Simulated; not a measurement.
# Molecular dynamics of BH$_{2}$F$_{2}$ (part 1 of 3)

- system: BH$_{2}$F$_{2}$, multiplicity 2
- method: UKS PBE0/def2-SVP

It belongs to a series of runs on one base structure; here: dynamics from the highest image of the converged band. Figures and captions count atoms from 1; the log counts them from 0 in places.

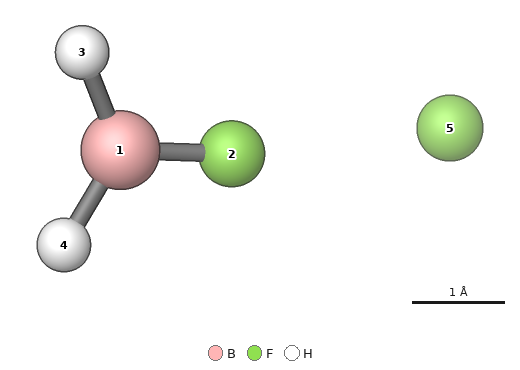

*The starting structure (ball-and-stick view, seen at a tilt; atoms are numbered from 1 in the order of the input).*

### Summary

| quantity | value |
| --- | --- |
| outcome | finished |
| mean temperature over the second half | 64 K |
| trajectory | 200 steps, 100 fs |
| ensemble | nve |
| temperature in the input | 100.0 K |
| time step | 0.5 fs |
| potential energy (last step) | −6129.0648 eV |
| mean-field energy (last step) | −6129.0648 eV |
| ⟨S²⟩ (last step) | 0.751 |
| largest force (length of the vector) (last step) | 0.651 eV/Å |
| hardware | 1 thread of AMD EPYC (Zen 3), 32 GiB of memory available, shared host |
| wall time | 14 min |
| peak memory | 0.13 GiB |

So short a trajectory is not equilibrated.

### Input
```yaml
crystal:
  periodic: [false, false, false]
  atoms:
    - { symbol: B, position_ang: [-0.021051, -0.003669, -0.124232] }
    - { symbol: F, position_ang: [-0.115463, -0.05224, 1.189929] }
    - { symbol: H, position_ang: [1.085355, 0.007159, -0.610183] }
    - { symbol: H, position_ang: [-1.051028, 0.025558, -0.755915] }
    - { symbol: F, position_ang: [0.102188, 0.023191, 3.690399] }
magnetization:
  spin_polarized: true
  initial_magnetization: 1
basis:
  gaussian: { orbitals: def2-SVP }
hamiltonian:
  xc: pbe0
md:
  timestep: 0.5
  n_steps: 200
  ensemble: nve
  temperature: 100.0
  initial_velocities: maxwell_boltzmann
  seed: 10575
```

Command:
```bash
dft run input.yaml --threads 1 --pin off --max-ram 2048MiB --backend cpu --events-out ev --progress --plain --runs-dir out
```

### Output
```
Engine: dft, x86_64-unknown-linux-gnu
Functional definition: PBE0
  parameter a = 0.25
  parameter kappa = 0.804
  parameter beta = 0.06672455060314922
  exchange = (1 - a)*pbe_x(kappa = kappa, mu = beta*pi^2/3) + a*exact_x
  correlation = pbe_c(beta = beta)
548 factors; integrals over basis functions are off by at most 5.7e-4 eV
mean field evaluation 1: about -6118.2270 eV, gradient 3.6e1 eV
mean field evaluation 2: about -5757.0224 eV, gradient 1.3e2 eV
mean field evaluation 4: about -6127.5021 eV, gradient 2.2e1 eV
mean field evaluation 8: about -6128.9926 eV, gradient 1.7e0 eV
mean field evaluation 16: about -6129.0310 eV, gradient 6.7e-2 eV
mean field evaluation 32: about -6129.0706 eV, gradient 8.0e-6 eV
mean field -6129.07055807 eV, -225.2391885758 hartree, gradient 3.7e-7 eV, S^2 0.751088; 4 other end points of the search recorded, 0 dependent functions left out
the calculation of the forces begins
reference -6129.07057590 eV, -225.2391892310 hartree; 13, 12 occupied and 39, 40 virtual orbitals, 548 factors
md step     0: t =     0.00 fs  T =   100.0 K  F+E_penalty+E_count = -6129.07055807 eV  E_kin = 0.038778 eV  conserved = -6129.03178007 eV  (189 SCF iters)
these checks for a lower state are left out or cut short: starts, cluster_reference, orbital_swaps, neighbouring_geometries, increment
548 factors; integrals over basis functions are off by at most 5.8e-4 eV
mean field evaluation 64: about -6129.0700 eV, gradient 1.6e-6 eV
mean field -6129.07001099 eV, -225.2391684709 hartree, gradient 2.4e-7 eV, S^2 0.751088; 0 other end points of the search recorded, 0 dependent functions left out
the calculation of the forces begins
reference -6129.07002880 eV, -225.2391691254 hartree; 13, 12 occupied and 39, 40 virtual orbitals, 548 factors
md step     1: t =     0.50 fs  T =    98.6 K  F+E_penalty+E_count = -6129.07001099 eV  E_kin = 0.038235 eV  conserved = -6129.03177618 eV  (91 SCF iters)
[... from here on the SCF iterations and repeated set-up lines of each step are left out, up to the last step ...]
md step     2: t =     1.00 fs  T =    95.1 K  F+E_penalty+E_count = -6129.06862731 eV  E_kin = 0.036859 eV  conserved = -6129.03176864 eV  (101 SCF iters)
md step     3: t =     1.50 fs  T =    89.6 K  F+E_penalty+E_count = -6129.06652126 eV  E_kin = 0.034763 eV  conserved = -6129.03175833 eV  (96 SCF iters)
md step     4: t =     2.00 fs  T =    82.8 K  F+E_penalty+E_count = -6129.06385193 eV  E_kin = 0.032106 eV  conserved = -6129.03174631 eV  (106 SCF iters)
md step     5: t =     2.50 fs  T =    75.0 K  F+E_penalty+E_count = -6129.06080648 eV  E_kin = 0.029073 eV  conserved = -6129.03173369 eV  (97 SCF iters)
md step     6: t =     3.00 fs  T =    66.7 K  F+E_penalty+E_count = -6129.05758294 eV  E_kin = 0.025862 eV  conserved = -6129.03172141 eV  (97 SCF iters)
md step     7: t =     3.50 fs  T =    58.4 K  F+E_penalty+E_count = -6129.05437470 eV  E_kin = 0.022664 eV  conserved = -6129.03171025 eV  (95 SCF iters)
md step     8: t =     4.00 fs  T =    50.7 K  F+E_penalty+E_count = -6129.05135856 eV  E_kin = 0.019658 eV  conserved = -6129.03170067 eV  (97 SCF iters)
md step     9: t =     4.50 fs  T =    43.8 K  F+E_penalty+E_count = -6129.04868688 eV  E_kin = 0.016994 eV  conserved = -6129.03169288 eV  (104 SCF iters)
md step    10: t =     5.00 fs  T =    38.2 K  F+E_penalty+E_count = -6129.04648389 eV  E_kin = 0.014797 eV  conserved = -6129.03168692 eV  (93 SCF iters)
md step    11: t =     5.50 fs  T =    33.9 K  F+E_penalty+E_count = -6129.04484509 eV  E_kin = 0.013162 eV  conserved = -6129.03168269 eV  (103 SCF iters)
md step    12: t =     6.00 fs  T =    31.4 K  F+E_penalty+E_count = -6129.04383829 eV  E_kin = 0.012158 eV  conserved = -6129.03168012 eV  (103 SCF iters)
md step    13: t =     6.50 fs  T =    30.5 K  F+E_penalty+E_count = -6129.04350497 eV  E_kin = 0.011826 eV  conserved = -6129.03167916 eV  (99 SCF iters)
md step    14: t =     7.00 fs  T =    31.4 K  F+E_penalty+E_count = -6129.04386048 eV  E_kin = 0.012181 eV  conserved = -6129.03167990 eV  (90 SCF iters)
md step    15: t =     7.50 fs  T =    34.1 K  F+E_penalty+E_count = -6129.04489274 eV  E_kin = 0.013210 eV  conserved = -6129.03168252 eV  (93 SCF iters)
md step    16: t =     8.00 fs  T =    38.4 K  F+E_penalty+E_count = -6129.04655952 eV  E_kin = 0.014872 eV  conserved = -6129.03168722 eV  (106 SCF iters)
md step    17: t =     8.50 fs  T =    44.1 K  F+E_penalty+E_count = -6129.04878545 eV  E_kin = 0.017091 eV  conserved = -6129.03169413 eV  (87 SCF iters)
md step    18: t =     9.00 fs  T =    50.9 K  F+E_penalty+E_count = -6129.05146006 eV  E_kin = 0.019757 eV  conserved = -6129.03170321 eV  (93 SCF iters)
md step    19: t =     9.50 fs  T =    58.6 K  F+E_penalty+E_count = -6129.05443884 eV  E_kin = 0.022725 eV  conserved = -6129.03171413 eV  (98 SCF iters)
md step    20: t =    10.00 fs  T =    66.6 K  F+E_penalty+E_count = -6129.05754834 eV  E_kin = 0.025822 eV  conserved = -6129.03172632 eV  (107 SCF iters)
md step    21: t =    10.50 fs  T =    74.4 K  F+E_penalty+E_count = -6129.06059584 eV  E_kin = 0.028857 eV  conserved = -6129.03173890 eV  (89 SCF iters)
md step    22: t =    11.00 fs  T =    81.6 K  F+E_penalty+E_count = -6129.06338313 eV  E_kin = 0.031632 eV  conserved = -6129.03175085 eV  (92 SCF iters)
md step    23: t =    11.50 fs  T =    87.6 K  F+E_penalty+E_count = -6129.06572266 eV  E_kin = 0.033962 eV  conserved = -6129.03176115 eV  (90 SCF iters)
md step    24: t =    12.00 fs  T =    92.0 K  F+E_penalty+E_count = -6129.06745402 eV  E_kin = 0.035685 eV  conserved = -6129.03176888 eV  (90 SCF iters)
md step    25: t =    12.50 fs  T =    94.6 K  F+E_penalty+E_count = -6129.06845833 eV  E_kin = 0.036685 eV  conserved = -6129.03177336 eV  (90 SCF iters)
md step    26: t =    13.00 fs  T =    95.1 K  F+E_penalty+E_count = -6129.06866873 eV  E_kin = 0.036894 eV  conserved = -6129.03177426 eV  (93 SCF iters)
md step    27: t =    13.50 fs  T =    93.6 K  F+E_penalty+E_count = -6129.06807567 eV  E_kin = 0.036304 eV  conserved = -6129.03177158 eV  (89 SCF iters)
md step    28: t =    14.00 fs  T =    90.2 K  F+E_penalty+E_count = -6129.06672683 eV  E_kin = 0.034961 eV  conserved = -6129.03176560 eV  (90 SCF iters)
md step    29: t =    14.50 fs  T =    85.0 K  F+E_penalty+E_count = -6129.06472219 eV  E_kin = 0.032965 eV  conserved = -6129.03175687 eV  (92 SCF iters)
md step    30: t =    15.00 fs  T =    78.5 K  F+E_penalty+E_count = -6129.06220524 eV  E_kin = 0.030459 eV  conserved = -6129.03174609 eV  (90 SCF iters)
md step    31: t =    15.50 fs  T =    71.2 K  F+E_penalty+E_count = -6129.05935151 eV  E_kin = 0.027617 eV  conserved = -6129.03173406 eV  (91 SCF iters)
md step    32: t =    16.00 fs  T =    63.5 K  F+E_penalty+E_count = -6129.05635585 eV  E_kin = 0.024634 eV  conserved = -6129.03172159 eV  (93 SCF iters)
md step    33: t =    16.50 fs  T =    56.0 K  F+E_penalty+E_count = -6129.05341926 eV  E_kin = 0.021710 eV  conserved = -6129.03170948 eV  (90 SCF iters)
md step    34: t =    17.00 fs  T =    49.1 K  F+E_penalty+E_count = -6129.05073610 eV  E_kin = 0.019038 eV  conserved = -6129.03169849 eV  (90 SCF iters)
md step    35: t =    17.50 fs  T =    43.3 K  F+E_penalty+E_count = -6129.04848232 eV  E_kin = 0.016793 eV  conserved = -6129.03168929 eV  (88 SCF iters)
md step    36: t =    18.00 fs  T =    39.0 K  F+E_penalty+E_count = -6129.04680495 eV  E_kin = 0.015123 eV  conserved = -6129.03168244 eV  (90 SCF iters)
md step    37: t =    18.50 fs  T =    36.5 K  F+E_penalty+E_count = -6129.04581329 eV  E_kin = 0.014135 eV  conserved = -6129.03167839 eV  (88 SCF iters)
md step    38: t =    19.00 fs  T =    35.8 K  F+E_penalty+E_count = -6129.04557190 eV  E_kin = 0.013894 eV  conserved = -6129.03167745 eV  (88 SCF iters)
md step    39: t =    19.50 fs  T =    37.2 K  F+E_penalty+E_count = -6129.04609575 eV  E_kin = 0.014416 eV  conserved = -6129.03167977 eV  (130 SCF iters)
md step    40: t =    20.00 fs  T =    40.4 K  F+E_penalty+E_count = -6129.04734785 eV  E_kin = 0.015663 eV  conserved = -6129.03168532 eV  (86 SCF iters)
md step    41: t =    20.50 fs  T =    45.2 K  F+E_penalty+E_count = -6129.04923967 eV  E_kin = 0.017546 eV  conserved = -6129.03169385 eV  (88 SCF iters)
md step    42: t =    21.00 fs  T =    51.4 K  F+E_penalty+E_count = -6129.05163507 eV  E_kin = 0.019930 eV  conserved = -6129.03170488 eV  (88 SCF iters)
md step    43: t =    21.50 fs  T =    58.4 K  F+E_penalty+E_count = -6129.05435798 eV  E_kin = 0.022640 eV  conserved = -6129.03171765 eV  (89 SCF iters)
md step    44: t =    22.00 fs  T =    65.7 K  F+E_penalty+E_count = -6129.05720424 eV  E_kin = 0.025473 eV  conserved = -6129.03173118 eV  (89 SCF iters)
md step    45: t =    22.50 fs  T =    72.8 K  F+E_penalty+E_count = -6129.05995703 eV  E_kin = 0.028213 eV  conserved = -6129.03174434 eV  (92 SCF iters)
md step    46: t =    23.00 fs  T =    79.0 K  F+E_penalty+E_count = -6129.06240497 eV  E_kin = 0.030649 eV  conserved = -6129.03175592 eV  (90 SCF iters)
md step    47: t =    23.50 fs  T =    84.1 K  F+E_penalty+E_count = -6129.06436089 eV  E_kin = 0.032596 eV  conserved = -6129.03176487 eV  (90 SCF iters)
md step    48: t =    24.00 fs  T =    87.4 K  F+E_penalty+E_count = -6129.06567909 eV  E_kin = 0.033909 eV  conserved = -6129.03177034 eV  (90 SCF iters)
md step    49: t =    24.50 fs  T =    89.0 K  F+E_penalty+E_count = -6129.06626843 eV  E_kin = 0.034497 eV  conserved = -6129.03177190 eV  (95 SCF iters)
md step    50: t =    25.00 fs  T =    88.5 K  F+E_penalty+E_count = -6129.06609961 eV  E_kin = 0.034330 eV  conserved = -6129.03176954 eV  (98 SCF iters)
md step    51: t =    25.50 fs  T =    86.2 K  F+E_penalty+E_count = -6129.06520553 eV  E_kin = 0.033442 eV  conserved = -6129.03176367 eV  (99 SCF iters)
md step    52: t =    26.00 fs  T =    82.3 K  F+E_penalty+E_count = -6129.06367502 eV  E_kin = 0.031920 eV  conserved = -6129.03175505 eV  (95 SCF iters)
md step    53: t =    26.50 fs  T =    77.1 K  F+E_penalty+E_count = -6129.06164109 eV  E_kin = 0.029896 eV  conserved = -6129.03174464 eV  (88 SCF iters)
md step    54: t =    27.00 fs  T =    71.0 K  F+E_penalty+E_count = -6129.05926590 eV  E_kin = 0.027532 eV  conserved = -6129.03173347 eV  (95 SCF iters)
md step    55: t =    27.50 fs  T =    64.5 K  F+E_penalty+E_count = -6129.05672461 eV  E_kin = 0.025002 eV  conserved = -6129.03172247 eV  (90 SCF iters)
md step    56: t =    28.00 fs  T =    58.0 K  F+E_penalty+E_count = -6129.05419028 eV  E_kin = 0.022478 eV  conserved = -6129.03171243 eV  (96 SCF iters)
md step    57: t =    28.50 fs  T =    51.9 K  F+E_penalty+E_count = -6129.05182148 eV  E_kin = 0.020118 eV  conserved = -6129.03170378 eV  (91 SCF iters)
md step    58: t =    29.00 fs  T =    46.6 K  F+E_penalty+E_count = -6129.04975393 eV  E_kin = 0.018057 eV  conserved = -6129.03169703 eV  (93 SCF iters)
md step    59: t =    29.50 fs  T =    42.3 K  F+E_penalty+E_count = -6129.04809505 eV  E_kin = 0.016403 eV  conserved = -6129.03169215 eV  (91 SCF iters)
md step    60: t =    30.00 fs  T =    39.3 K  F+E_penalty+E_count = -6129.04692281 eV  E_kin = 0.015234 eV  conserved = -6129.03168908 eV  (99 SCF iters)
md step    61: t =    30.50 fs  T =    37.6 K  F+E_penalty+E_count = -6129.04628636 eV  E_kin = 0.014599 eV  conserved = -6129.03168770 eV  (89 SCF iters)
md step    62: t =    31.00 fs  T =    37.4 K  F+E_penalty+E_count = -6129.04620797 eV  E_kin = 0.014520 eV  conserved = -6129.03168798 eV  (119 SCF iters)
md step    63: t =    31.50 fs  T =    38.7 K  F+E_penalty+E_count = -6129.04668441 eV  E_kin = 0.014995 eV  conserved = -6129.03168967 eV  (115 SCF iters)
md step    64: t =    32.00 fs  T =    41.2 K  F+E_penalty+E_count = -6129.04768832 eV  E_kin = 0.015995 eV  conserved = -6129.03169290 eV  (107 SCF iters)
md step    65: t =    32.50 fs  T =    45.1 K  F+E_penalty+E_count = -6129.04916761 eV  E_kin = 0.017470 eV  conserved = -6129.03169772 eV  (105 SCF iters)
md step    66: t =    33.00 fs  T =    49.9 K  F+E_penalty+E_count = -6129.05104463 eV  E_kin = 0.019340 eV  conserved = -6129.03170416 eV  (107 SCF iters)
md step    67: t =    33.50 fs  T =    55.5 K  F+E_penalty+E_count = -6129.05321590 eV  E_kin = 0.021504 eV  conserved = -6129.03171215 eV  (129 SCF iters)
md step    68: t =    34.00 fs  T =    61.5 K  F+E_penalty+E_count = -6129.05555366 eV  E_kin = 0.023832 eV  conserved = -6129.03172140 eV  (97 SCF iters)
md step    69: t =    34.50 fs  T =    67.5 K  F+E_penalty+E_count = -6129.05791068 eV  E_kin = 0.026179 eV  conserved = -6129.03173139 eV  (99 SCF iters)
md step    70: t =    35.00 fs  T =    73.2 K  F+E_penalty+E_count = -6129.06012872 eV  E_kin = 0.028387 eV  conserved = -6129.03174139 eV  (89 SCF iters)
md step    71: t =    35.50 fs  T =    78.1 K  F+E_penalty+E_count = -6129.06205031 eV  E_kin = 0.030300 eV  conserved = -6129.03175052 eV  (88 SCF iters)
md step    72: t =    36.00 fs  T =    81.9 K  F+E_penalty+E_count = -6129.06353251 eV  E_kin = 0.031775 eV  conserved = -6129.03175793 eV  (97 SCF iters)
md step    73: t =    36.50 fs  T =    84.3 K  F+E_penalty+E_count = -6129.06446050 eV  E_kin = 0.032698 eV  conserved = -6129.03176288 eV  (91 SCF iters)
md step    74: t =    37.00 fs  T =    85.1 K  F+E_penalty+E_count = -6129.06475908 eV  E_kin = 0.032994 eV  conserved = -6129.03176489 eV  (90 SCF iters)
md step    75: t =    37.50 fs  T =    84.2 K  F+E_penalty+E_count = -6129.06440026 eV  E_kin = 0.032636 eV  conserved = -6129.03176377 eV  (103 SCF iters)
md step    76: t =    38.00 fs  T =    81.6 K  F+E_penalty+E_count = -6129.06340602 eV  E_kin = 0.031646 eV  conserved = -6129.03175964 eV  (90 SCF iters)
md step    77: t =    38.50 fs  T =    77.6 K  F+E_penalty+E_count = -6129.06184620 eV  E_kin = 0.030093 eV  conserved = -6129.03175290 eV  (90 SCF iters)
md step    78: t =    39.00 fs  T =    72.4 K  F+E_penalty+E_count = -6129.05983216 eV  E_kin = 0.028088 eV  conserved = -6129.03174412 eV  (109 SCF iters)
md step    79: t =    39.50 fs  T =    66.5 K  F+E_penalty+E_count = -6129.05750718 eV  E_kin = 0.025773 eV  conserved = -6129.03173402 eV  (91 SCF iters)
md step    80: t =    40.00 fs  T =    60.1 K  F+E_penalty+E_count = -6129.05503505 eV  E_kin = 0.023312 eV  conserved = -6129.03172337 eV  (94 SCF iters)
md step    81: t =    40.50 fs  T =    53.8 K  F+E_penalty+E_count = -6129.05258782 eV  E_kin = 0.020875 eV  conserved = -6129.03171292 eV  (106 SCF iters)
md step    82: t =    41.00 fs  T =    48.0 K  F+E_penalty+E_count = -6129.05033379 eV  E_kin = 0.018630 eV  conserved = -6129.03170334 eV  (95 SCF iters)
md step    83: t =    41.50 fs  T =    43.1 K  F+E_penalty+E_count = -6129.04842670 eV  E_kin = 0.016731 eV  conserved = -6129.03169522 eV  (90 SCF iters)
md step    84: t =    42.00 fs  T =    39.5 K  F+E_penalty+E_count = -6129.04699651 eV  E_kin = 0.015307 eV  conserved = -6129.03168903 eV  (90 SCF iters)
md step    85: t =    42.50 fs  T =    37.3 K  F+E_penalty+E_count = -6129.04614226 eV  E_kin = 0.014457 eV  conserved = -6129.03168508 eV  (101 SCF iters)
md step    86: t =    43.00 fs  T =    36.7 K  F+E_penalty+E_count = -6129.04592710 eV  E_kin = 0.014244 eV  conserved = -6129.03168358 eV  (84 SCF iters)
```
